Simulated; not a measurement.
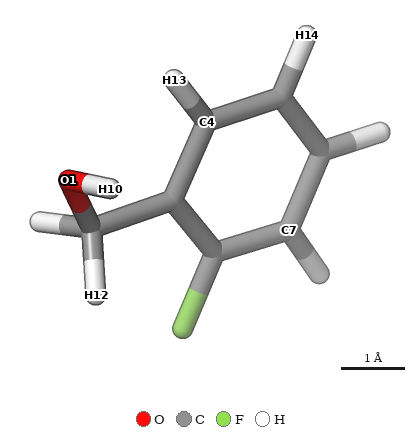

Fig. 1: The input geometry (stick view, seen at a tilt; atoms are numbered from 1 in the order of the input). Bond lengths as drawn: C–C 1.38 to 1.51 Å, C–F 1.34 Å, C–H 1.08 to 1.10 Å, C–O 1.41 Å and H–O 0.96 Å.

## Geometry relaxation, with input and output: C7H7FO (part 1 of 2)

C7H7FO, SMILES OCc1ccccc1F, computed with RKS PBE0-D4/def2-SVP.

Figures and captions count atoms from 1; the log counts them from 0 in places.

The program's output
```
The last accepted step is kept in [file] (removed where the run ends without a failure and the disk answers)
Engine: dft, x86_64-unknown-linux-gnu
Functional definition: PBE0
  parameter a = 0.25
  parameter kappa = 0.804
  parameter beta = 0.06672455060314922
  exchange = (1 - a)*pbe_x(kappa = kappa, mu = beta*pi^2/3) + a*exact_x
  correlation = pbe_c(beta = beta)
1845 factors; integrals over basis functions are off by at most 2.9e-4 eV
mean field evaluation 1: about -12106.6008 eV, gradient 5.7e1 eV
mean field evaluation 2: about -12105.0577 eV, gradient 6.4e1 eV
mean field evaluation 4: about -12114.2185 eV, gradient 3.5e0 eV
mean field evaluation 8: about -12114.3230 eV, gradient 8.2e-2 eV
mean field evaluation 16: about -12114.3230 eV, gradient 3.1e-5 eV
mean field -12114.32298003 eV, -445.1931581332 hartree, gradient 3.1e-5 eV, S^2 0.000000; 0 other end points of the search recorded, 0 dependent functions left out
the calculation of the forces begins
reference -12114.32300683 eV, -445.1931591181 hartree; 33, 33 occupied and 128, 128 virtual orbitals, 1845 factors
relax step   1: F+E_penalty+E_count = -12114.68622339 eV  Δ(F+E_penalty+E_count) = +0.000e0 eV  max|allowed force component| = 6.440e-1 eV/Å  Δτ_max = 0.0000 Å  (28 SCF iters, accepted)
these checks for a lower state are left out or cut short: starts, cluster_reference, orbital_swaps, neighbouring_geometries, increment
1845 factors; integrals over basis functions are off by at most 3.0e-4 eV
mean field -12114.34237696 eV, -445.1938709572 hartree, gradient 9.9e-6 eV, S^2 0.000000; 0 other end points of the search recorded, 0 dependent functions left out
the calculation of the forces begins
reference -12114.34240386 eV, -445.1938719458 hartree; 33, 33 occupied and 128, 128 virtual orbitals, 1845 factors
relax step   2: F+E_penalty+E_count = -12114.70489491 eV  Δ(F+E_penalty+E_count) = -1.867e-2 eV  max|allowed force component| = 2.825e-1 eV/Å  Δτ_max = 0.0149 Å  (33 SCF iters, accepted)
these checks for a lower state are left out or cut short: starts, cluster_reference, orbital_swaps, neighbouring_geometries, increment
1845 factors; integrals over basis functions are off by at most 3.0e-4 eV
mean field -12114.34484691 eV, -445.1939617262 hartree, gradient 1.0e-5 eV, S^2 0.000000; 0 other end points of the search recorded, 0 dependent functions left out
the calculation of the forces begins
reference -12114.34487384 eV, -445.1939627158 hartree; 33, 33 occupied and 128, 128 virtual orbitals, 1845 factors
relax step   3: F+E_penalty+E_count = -12114.70707850 eV  Δ(F+E_penalty+E_count) = -2.184e-3 eV  max|allowed force component| = 5.124e-2 eV/Å  Δτ_max = 0.0087 Å  (33 SCF iters, accepted)
these checks for a lower state are left out or cut short: starts, cluster_reference, orbital_swaps, neighbouring_geometries, increment
1845 factors; integrals over basis functions are off by at most 3.0e-4 eV
mean field evaluation 32: about -12114.2730 eV, gradient 3.9e-1 eV
mean field -12114.34490775 eV, -445.1939639619 hartree, gradient 1.3e-5 eV, S^2 0.000000; 0 other end points of the search recorded, 0 dependent functions left out
the calculation of the forces begins
reference -12114.34493467 eV, -445.1939649510 hartree; 33, 33 occupied and 128, 128 virtual orbitals, 1845 factors
relax step   4: F+E_penalty+E_count = -12114.70718239 eV  Δ(F+E_penalty+E_count) = -1.039e-4 eV  max|allowed force component| = 2.438e-2 eV/Å  Δτ_max = 0.0061 Å  (24 SCF iters, accepted)
these checks for a lower state are left out or cut short: starts, cluster_reference, orbital_swaps, neighbouring_geometries, increment
1845 factors; integrals over basis functions are off by at most 3.0e-4 eV
mean field -12114.34494502 eV, -445.1939653315 hartree, gradient 7.1e-5 eV, S^2 0.000000; 0 other end points of the search recorded, 0 dependent functions left out
the calculation of the forces begins
reference -12114.34497193 eV, -445.1939663206 hartree; 33, 33 occupied and 128, 128 virtual orbitals, 1845 factors
relax step   5: F+E_penalty+E_count = -12114.70723773 eV  Δ(F+E_penalty+E_count) = -5.534e-5 eV  max|allowed force component| = 5.509e-3 eV/Å  Δτ_max = 0.0033 Å  (22 SCF iters, accepted)
these checks for a lower state are left out or cut short: starts, cluster_reference, orbital_swaps, neighbouring_geometries, increment
1845 factors; integrals over basis functions are off by at most 3.0e-4 eV
mean field -12114.34495163 eV, -445.1939655745 hartree, gradient 5.8e-5 eV, S^2 0.000000; 0 other end points of the search recorded, 0 dependent functions left out
the calculation of the forces begins
reference -12114.34497854 eV, -445.1939665635 hartree; 33, 33 occupied and 128, 128 virtual orbitals, 1845 factors
relax step   6: F+E_penalty+E_count = -12114.70725119 eV  Δ(F+E_penalty+E_count) = -1.347e-5 eV  max|allowed force component| = 3.407e-3 eV/Å  Δτ_max = 0.0022 Å  (22 SCF iters, accepted)
these checks for a lower state are left out or cut short: starts, cluster_reference, orbital_swaps, neighbouring_geometries, increment
1845 factors; integrals over basis functions are off by at most 3.0e-4 eV
mean field -12114.34496018 eV, -445.1939658888 hartree, gradient 2.3e-5 eV, S^2 0.000000; 0 other end points of the search recorded, 0 dependent functions left out
the calculation of the forces begins
reference -12114.34498710 eV, -445.1939668779 hartree; 33, 33 occupied and 128, 128 virtual orbitals, 1845 factors
relax step   7: F+E_penalty+E_count = -12114.70726969 eV  Δ(F+E_penalty+E_count) = -1.849e-5 eV  max|allowed force component| = 7.368e-3 eV/Å  Δτ_max = 0.0052 Å  (23 SCF iters, accepted)
these checks for a lower state are left out or cut short: starts, cluster_reference, orbital_swaps, neighbouring_geometries, increment
1845 factors; integrals over basis functions are off by at most 3.2e-4 eV
mean field -12114.10112787 eV, -445.1850052165 hartree, gradient 1.7e-5 eV, S^2 0.000000; 0 other end points of the search recorded, 0 dependent functions left out
the calculation of the forces begins
reference -12114.10115533 eV, -445.1850062258 hartree; 33, 33 occupied and 128, 128 virtual orbitals, 1845 factors
relax step   8: F+E_penalty+E_count = -12114.46313606 eV  Δ(F+E_penalty+E_count) = +2.441e-1 eV  max|allowed force component| = 3.004e0 eV/Å  Δτ_max = 0.0569 Å  (31 SCF iters, rejected (line search))
these checks for a lower state are left out or cut short: starts, cluster_reference, orbital_swaps, neighbouring_geometries, increment
1845 factors; integrals over basis functions are off by at most 3.0e-4 eV
mean field evaluation 64: about -12114.3450 eV, gradient 1.4e-5 eV
mean field -12114.34497601 eV, -445.1939664703 hartree, gradient 1.4e-5 eV, S^2 0.000000; 0 other end points of the search recorded, 0 dependent functions left out
the calculation of the forces begins
reference -12114.34500293 eV, -445.1939674596 hartree; 33, 33 occupied and 128, 128 virtual orbitals, 1845 factors
relax step   9: F+E_penalty+E_count = -12114.70728825 eV  Δ(F+E_penalty+E_count) = -1.857e-5 eV  max|allowed force component| = 2.417e-3 eV/Å  Δτ_max = 0.0073 Å  (25 SCF iters, accepted)
```

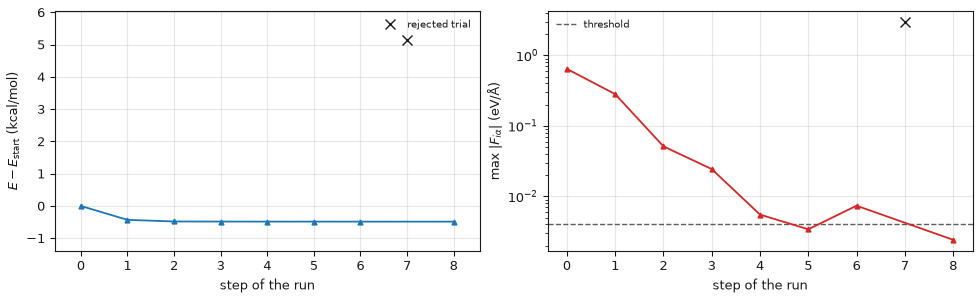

Fig. 2: Progress of the relaxation, step by step (the first geometry is step 0 here and step 1 in the log).

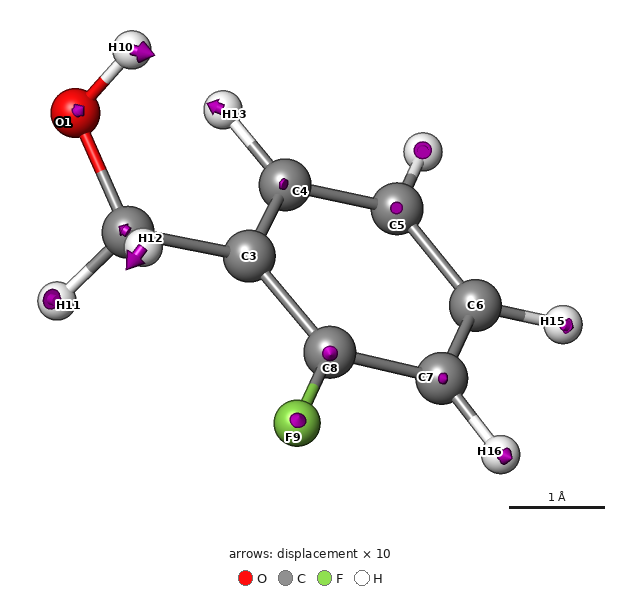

Fig. 3: The starting structure with the displacements as pink arrows, magnified 10 times (ball-and-stick view, seen at a tilt). The two geometries are laid on each other by the best rigid fit. H12 moves most after the best rigid fit: 0.031 Å. Largest moves by element: H 0.031 Å, F 0.017 Å, C 0.015 Å, O 0.014 Å. Among the contacts that change: C2–H12 1.097 → 1.107 Å, C2–H11 1.094 → 1.103 Å, C4–H13 1.084 → 1.092 Å, C7–C8 1.379 → 1.387 Å. Over 8 geometry steps the energy falls by 0.49 kcal/mol. The largest force component goes from 0.64 to 0.0024 eV/Å. The line search rejected the trial step at point 7 (counted from 0) and went back. (Atoms are counted from 1 in the order of the input.)

```
1845 factors; integrals over basis functions are off by at most 3.0e-4 eV
mean field -12114.34497601 eV, -445.1939664703 hartree, gradient 1.4e-5 eV, S^2 0.000000; 1 other end points of the search recorded, 0 dependent functions left out
the calculation of the forces begins
reference -12114.34500293 eV, -445.1939674596 hartree; 33, 33 occupied and 128, 128 virtual orbitals, 1845 factors
Total energy: -12114.70731517 eV, -445.2072821891 hartree
Atom 0 at     2.712760    -0.937674     0.387077 Å, force    -0.001017     0.000042     0.000965 eV/Å
Atom 1 at     1.950041     0.151200    -0.046772 Å, force     0.002023    -0.000302     0.000330 eV/Å
Atom 2 at     0.464998    -0.116946    -0.048227 Å, force    -0.000738    -0.002190     0.000209 eV/Å
Atom 3 at    -0.046276    -1.416198    -0.030844 Å, force     0.002417     0.001239    -0.001601 eV/Å
Atom 4 at    -1.420511    -1.650282    -0.040283 Å, force    -0.000311     0.001461    -0.000262 eV/Å
Atom 5 at    -2.308861    -0.576941    -0.071698 Å, force     0.000074     0.001040     0.000438 eV/Å
Atom 6 at    -1.823278     0.729635    -0.092755 Å, force    -0.001015    -0.002187     0.000003 eV/Å
Atom 7 at    -0.451281     0.934351    -0.082621 Å, force    -0.000438     0.001163     0.000141 eV/Å
Atom 8 at     0.018192     2.187122    -0.105314 Å, force    -0.000022    -0.000490     0.000467 eV/Å
Atom 9 at     2.492919    -1.103091     1.310623 Å, force    -0.000113     0.001304    -0.001800 eV/Å
Atom 10 at     2.280190     0.370860    -1.076409 Å, force    -0.000031    -0.000340     0.000242 eV/Å
Atom 11 at     2.153180     1.068780     0.537343 Å, force     0.000105     0.000323    -0.000038 eV/Å
Atom 12 at     0.665172    -2.244762    -0.008778 Å, force    -0.000962    -0.001724     0.000967 eV/Å
Atom 13 at    -1.798615    -2.674823    -0.026149 Å, force     0.000667    -0.000401     0.000077 eV/Å
Atom 14 at    -3.387048    -0.752058    -0.079618 Å, force    -0.000665    -0.000909    -0.000033 eV/Å
Atom 15 at    -2.489222     1.594198    -0.116086 Å, force     0.000027     0.001972    -0.000106 eV/Å
Dipole moment:    -0.230936    -0.102259     0.202129 e Å
```

Trajectory as extended XYZ (Å, eV, eV/Å), 9 frames, from step=1 to step=9
```
16
Properties=species:S:1:pos:R:3:forces:R:3 step=1 energy=-12114.68622
O     2.7166   -0.9373    0.3740   -0.0982   0.1257  -0.2257
C     1.9403    0.1587   -0.0444    0.1497  -0.5432   0.2625
C     0.4604   -0.1190   -0.0494    0.2427   0.0226   0.0132
C    -0.0512   -1.4107   -0.0267    0.0531  -0.0763  -0.0173
C    -1.4189   -1.6418   -0.0354   -0.0174  -0.0616   0.0031
C    -2.3032   -0.5750   -0.0709   -0.0719   0.0030  -0.0006
C    -1.8197    0.7247   -0.0985   -0.0908  -0.0342   0.0012
C    -0.4551    0.9219   -0.0893    0.2033   0.6440  -0.0185
F     0.0126    2.1819   -0.1202   -0.0243  -0.1703   0.0110
H     2.5128   -1.1167    1.2961   -0.0598   0.0162   0.1118
H     2.2742    0.3903   -1.0604    0.0630   0.0976  -0.2737
H     2.1431    1.0506    0.5605    0.0178   0.2958   0.1198
H     0.6472   -2.2390   -0.0052    0.2363  -0.2192   0.0196
H    -1.7936   -2.6582   -0.0174   -0.1102  -0.3026   0.0053
H    -3.3726   -0.7491   -0.0776   -0.3216  -0.0549  -0.0022
H    -2.4807    1.5822   -0.1259   -0.1717   0.2573  -0.0093
```

The PBE0-D4/def2-SVP relaxation behind this (16 atoms in its input) needed 42 s of wall time on 4 threads of Intel Xeon Platinum 8488C (Sapphire Rapids), with a peak memory of 0.57 GiB. Command: `dft run input.yaml --threads 4 --pin off --max-ram 10240MiB --backend cpu --events-out ev --progress --plain --runs-dir out`. The host was shared, and the program was a development build.
